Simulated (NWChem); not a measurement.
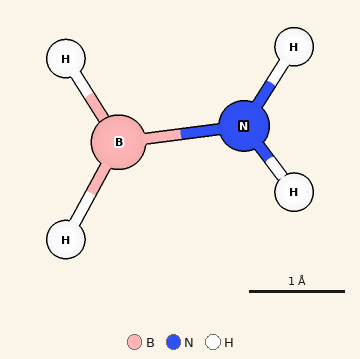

Fig. 1: The structure as given in the input (ball-and-stick view, seen at a tilt).

# BNH4: single-point calculation

BNH4, SMILES BN, computed with BLYP/6-311+G**, RKS, dispersion D3(0) (NWChem 7.3.0).

Input:
```
start geom
title "BH4N energy"
memory total 2200 mb
charge 0

geometry units angstroms noautosym nocenter noautoz
 B    -0.135220   -0.668970   -0.017930
 N     0.139080    0.688030    0.018470
 H     0.218780   -1.357370    0.895170
 H    -0.719020   -1.118070   -0.961530
 H    -0.128620    1.324330   -0.713130
 H     0.624980    1.132030    0.778970
end

basis spherical bse
 * library 6-311+G**
end

dft
 xc becke88 lyp
 disp vdw 3
 grid fine
 convergence energy 1e-08
 maxiter 100
 mulliken
 noprint "final vectors analysis"
end

task dft energy
```

Hardware: 1 thread of AMD EPYC (Zen 5), 16 GiB of memory available, shared host.

Launched with:
```bash
nwchem geom.nw > geom.out
```

Output:
```
Northwest Computational Chemistry Package (NWChem) 7.3.0
             --------------------------------------------------------

           Job information
           ---------------

    nwchem branch   = 7.3.0
    use scalapack   = T
    input           = geom.nw
    prefix          = geom.
    data base       = ./geom.db
    status          = startup
    nproc           =        1

           Memory information
           ------------------

    heap     =     72089596 doubles =      550.0 Mbytes
    stack    =     72089601 doubles =      550.0 Mbytes
    global   =    144179200 doubles =     1100.0 Mbytes (distinct from heap & stack)
    total    =    288358397 doubles =     2200.0 Mbytes
    verify   = yes
    hardfail = no

           Directory information
           ---------------------

  0 permanent = .
  0 scratch   = .

                                NWChem Input Module
                                -------------------

                                    BH4N energy
                                    -----------

 Scaling coordinates for geometry "geometry" by  1.889725989
 (inverse scale =  0.529177249)

                             Geometry "geometry" -> ""
                             -------------------------

 Output coordinates in angstroms (scale by  1.889725989 to convert to a.u.)

  No.       Tag          Charge          X              Y              Z
 ---- ---------------- ---------- -------------- -------------- --------------
    1 B                    5.0000    -0.13522000    -0.66897000    -0.01793000
    2 N                    7.0000     0.13908000     0.68803000     0.01847000
    3 H                    1.0000     0.21878000    -1.35737000     0.89517000
    4 H                    1.0000    -0.71902000    -1.11807000    -0.96153000
    5 H                    1.0000    -0.12862000     1.32433000    -0.71313000
    6 H                    1.0000     0.62498000     1.13203000     0.77897000

      Atomic Mass
      -----------

      B                 11.009310
      N                 14.003070
      H                  1.007825

 Effective nuclear repulsion energy (a.u.)      32.3160953887

            Nuclear Dipole moment (a.u.)
            ----------------------------
        X                 Y               Z
 ---------------- ---------------- ----------------
     0.5547857557     2.7444112587     0.0739260807

            XYZ format geometry
            -------------------
     6
 geometry
 B                    -0.13522000    -0.66897000    -0.01793000
 N                     0.13908000     0.68803000     0.01847000
 H                     0.21878000    -1.35737000     0.89517000
 H                    -0.71902000    -1.11807000    -0.96153000
 H                    -0.12862000     1.32433000    -0.71313000
 H                     0.62498000     1.13203000     0.77897000

 ==============================================================================
                                internuclear distances
 ------------------------------------------------------------------------------
       center one      |      center two      | atomic units |  angstroms
 ------------------------------------------------------------------------------
    2 N                |   1 B                |     2.61713  |     1.38492
    3 H                |   1 B                |     2.26212  |     1.19706
    4 H                |   1 B                |     2.26207  |     1.19704
    5 H                |   2 N                |     1.90082  |     1.00587
    6 H                |   2 N                |     1.90065  |     1.00578
 ------------------------------------------------------------------------------
                         number of included internuclear distances:          5
 ==============================================================================

 ==============================================================================
                                 internuclear angles
 ------------------------------------------------------------------------------
        center 1       |       center 2       |       center 3       |  degrees
 ------------------------------------------------------------------------------
    2 N                |   1 B                |   3 H                |   119.00
    2 N                |   1 B                |   4 H                |   119.01
    3 H                |   1 B                |   4 H                |   121.99
    1 B                |   2 N                |   5 H                |   123.23
    1 B                |   2 N                |   6 H                |   123.24
    5 H                |   2 N                |   6 H                |   113.53
 ------------------------------------------------------------------------------
                            number of included internuclear angles:          6
 ==============================================================================

 Summary of "ao basis" -> "" (spherical)
 ------------------------------------------------------------------------------
       Tag                 Description            Shells   Functions and Types
 ---------------- ------------------------------  ------  ---------------------
 *                         6-311+G**                  on all atoms

                                 NWChem DFT Module
                                 -----------------

                                    BH4N energy

                      Basis "ao basis" -> "ao basis" (spherical)
                      -----
  [basis functions not shown]

 Summary of "ao basis" -> "ao basis" (spherical)
 ------------------------------------------------------------------------------
       Tag                 Description            Shells   Functions and Types
 ---------------- ------------------------------  ------  ---------------------
 B                         6-311+G**                10       22   5s4p1d
 N                         6-311+G**                10       22   5s4p1d
 H                         6-311+G**                 4        6   3s1p

 Summary of "ao basis" -> "ao basis" (spherical)
 ------------------------------------------------------------------------------
       Tag                 Description            Shells   Functions and Types
 ---------------- ------------------------------  ------  ---------------------
 B                         6-311+G**                10       22   5s4p1d
 N                         6-311+G**                10       22   5s4p1d
 H                         6-311+G**                 4        6   3s1p

  Caching 1-el integrals
  itol2e modified to match energy
  convergence criterion.
  tol_rho modified to match energy
  convergence criterion.

            General Information
            -------------------
          SCF calculation type: DFT
          Wavefunction type:  closed shell.
          No. of atoms     :     6
          No. of electrons :    16
           Alpha electrons :     8
            Beta electrons :     8
          Charge           :     0
          Spin multiplicity:     1
          Use of symmetry is: off; symmetry adaption is: off
          Maximum number of iterations: 100
          AO basis - number of functions:    68
                     number of shells:    36
          Convergence on energy requested:  1.00D-08
          Convergence on density requested:  1.00D-05
          Convergence on gradient requested:  5.00D-04

              XC Information
              --------------
                    Becke 1988 Exchange Functional  1.000
              Lee-Yang-Parr Correlation Functional  1.000

             Grid Information
             ----------------
          Grid used for XC integration:  fine
          Radial quadrature: Mura-Knowles
          Angular quadrature: Lebedev.
          Tag              B.-S. Rad. Rad. Pts. Rad. Cut. Ang. Pts.
          ---              ---------- --------- --------- ---------
          B                   0.85       70          10.0       590
          N                   0.65       70          11.0       590
          H                   0.35       60          11.0       590
          Grid pruning is: on
          Number of quadrature shells:   380
          Spatial weights used:  Erf1

          Convergence Information
          -----------------------
          Convergence aids based upon iterative change in
          total energy or number of iterations.
          Levelshifting, if invoked, occurs when the
          HOMO/LUMO gap drops below (HL_TOL):  1.00D-02
          DIIS, if invoked, will attempt to extrapolate
          using up to (NFOCK): 10 stored Fock matrices.

                    Damping( 0%)  Levelshifting(0.5)       DIIS
                  --------------- ------------------- ---------------
          dE  on:    start            ASAP                start
          dE off:    2 iters        100 iters           100 iters

      Screening Tolerance Information
      -------------------------------
          Density screening/tol_rho:  1.00D-11
          AO Gaussian exp screening on grid/accAOfunc:  18
          CD Gaussian exp screening on grid/accCDfunc:  20
          XC Gaussian exp screening on grid/accXCfunc:  20
          Schwarz screening/accCoul:  1.00D-09

      Dispersion Parameters
      ---------------------

             DFT-D3 Model
          s6 scale factor  :        1.000000000000
          s8 scale factor  :        1.682000000000
          sr6 scale factor :        1.094000000000
          sr8 scale factor :        1.000000000000
              vdW contrib  :       -0.001178457265

      Superposition of Atomic Density Guess
      -------------------------------------

 Sum of atomic energies:         -80.84062107

      Non-variational initial energy
      ------------------------------

 Total energy =     -81.813260
 1-e energy   =    -171.224576
 2-e energy   =      57.095221
 HOMO         =      -0.390176
 LUMO         =       0.009206

   Time after variat. SCF:      0.1

     ---------------------------------------------
      Total Density - Mulliken Population Analysis
     ---------------------------------------------

    Atom       Charge   Shell Charges
 -----------   ------   -------------------------------------------------------
    1 B    5     4.89   1.13  0.86  0.39  0.74  0.85  0.45  0.35  0.01  0.01  0.08
    2 N    7     7.69   1.09  0.90  0.82  0.90  1.99  0.57  1.37 -0.04  0.08  0.01
    3 H    1     1.05   0.25  0.57  0.22  0.01
    4 H    1     1.05   0.25  0.57  0.22  0.01
    5 H    1     0.67   0.22  0.35  0.05  0.04
    6 H    1     0.67   0.22  0.35  0.05  0.04
   Time prior to 1st pass:      0.1

 Grid_pts file          = ./geom.gridpts.0
 Record size in doubles =  12289        No. of grid_pts per rec  =   3070
 Max. records in memory =     82        Max. recs in file   = *********

           Memory utilization after 1st SCF pass:
           Heap Space remaining (MW):       37.52            37524660
          Stack Space remaining (MW):       72.09            72089068

   convergence    iter        energy       DeltaE   RMS-Dens  Diis-err    time
 ---------------- ----- ----------------- --------- --------- ---------  ------
 d= 0,ls=0.0,diis     1    -81.9897349975 -1.14D+02  7.25D-03  4.15D-01     0.5
 d= 0,ls=0.0,diis     2    -81.9827750054  6.96D-03  5.06D-03  3.93D-01     0.8
 d= 0,ls=0.0,diis     3    -82.0080256356 -2.53D-02  2.07D-03  1.80D-01     1.2
 d= 0,ls=0.0,diis     4    -82.0269640134 -1.89D-02  2.42D-04  4.79D-04     1.5
 d= 0,ls=0.0,diis     5    -82.0270085747 -4.46D-05  8.65D-05  6.18D-05     1.9
  Resetting Diis
 d= 0,ls=0.0,diis     6    -82.0270167364 -8.16D-06  2.21D-05  5.27D-06     2.3
 d= 0,ls=0.0,diis     7    -82.0270176041 -8.68D-07  1.71D-06  1.22D-08     2.6
 d= 0,ls=0.0,diis     8    -82.0270176002  3.85D-09  1.09D-06  4.99D-08     3.0

         Total DFT energy =      -82.027017600233
      One electron energy =     -173.467840229353
           Coulomb energy =       71.574025140319
    Exchange-Corr. energy =      -12.448119442615
 Nuclear repulsion energy =       32.316095388681

    Dispersion correction =       -0.001178457265

 Numeric. integr. density =       15.999999946129

     Total iterative time =      2.9s

     ---------------------------------------------
      Total Density - Mulliken Population Analysis
     ---------------------------------------------

    Atom       Charge   Shell Charges
 -----------   ------   -------------------------------------------------------
    1 B    5     4.90   1.13  0.85  0.51  0.66  0.90  0.35  0.38  0.03  0.02  0.07
    2 N    7     7.46   1.10  0.89  0.83  0.86  1.80  0.57  1.27 -0.02  0.14  0.02
    3 H    1     1.05   0.27  0.55  0.21  0.01
    4 H    1     1.05   0.27  0.55  0.21  0.01
    5 H    1     0.76   0.28  0.40  0.04  0.04
    6 H    1     0.76   0.28  0.40  0.04  0.04

     -------------------------------------------
      Total Density - Lowdin Population Analysis
     -------------------------------------------

    Atom       Charge   Shell Charges
 -----------   ------   -------------------------------------------------------
    1 B    5     5.11   1.07  0.90  0.48  0.42  1.05  0.26  0.59  0.07  0.07  0.21
    2 N    7     7.07   1.04  0.94  0.81  0.58  1.65  0.37  1.25  0.10  0.32  0.03
    3 H    1     1.00   0.26  0.46  0.25  0.03
    4 H    1     1.00   0.26  0.46  0.25  0.03
    5 H    1     0.91   0.28  0.38  0.12  0.12
    6 H    1     0.91   0.28  0.38  0.12  0.12

 center of mass
 --------------
 x =   0.02960181 y =   0.14642251 z =   0.00395047

 moments of inertia (a.u.)
 ------------------
          72.952702090309         -11.973352962168          -5.495688698639
         -11.973352962168          15.413715522266          -0.361003751948
          -5.495688698639          -0.361003751948          67.856796237207

     Multipole analysis of the density
     ---------------------------------

     L   x y z        total         alpha         beta         nuclear
     -   - - -        -----         -----         ----         -------
     0   0 0 0     -0.000000     -8.000000     -8.000000     16.000000

     1   1 0 0      0.155971     -0.199407     -0.199407      0.554786
     1   0 1 0      0.772155     -0.986128     -0.986128      2.744411
     1   0 0 1      0.020685     -0.026621     -0.026621      0.073926

     2   2 0 0    -11.038223     -7.659648     -7.659648      4.281072
     2   1 1 0      0.230955     -3.752412     -3.752412      7.735779
     2   1 0 1      0.523294     -2.409281     -2.409281      5.341856
     2   0 2 0     -9.870033    -25.788563    -25.788563     41.707092
     2   0 1 1     -0.091921      0.049909      0.049909     -0.191740
     2   0 0 2    -10.337183    -10.248811    -10.248811     10.160440

 Task  times  cpu:        3.0s     wall:        3.0s
 Total times  cpu:        3.0s     wall:        3.0s
```

Key numbers:

```csv
quantity,value
outcome,converged
total energy,−82.027018 hartree
dispersion energy,−0.001178 hartree
basis functions,68
dipole moment,2.00 D
wall time,3.6 s
peak memory,0.12 GiB
```
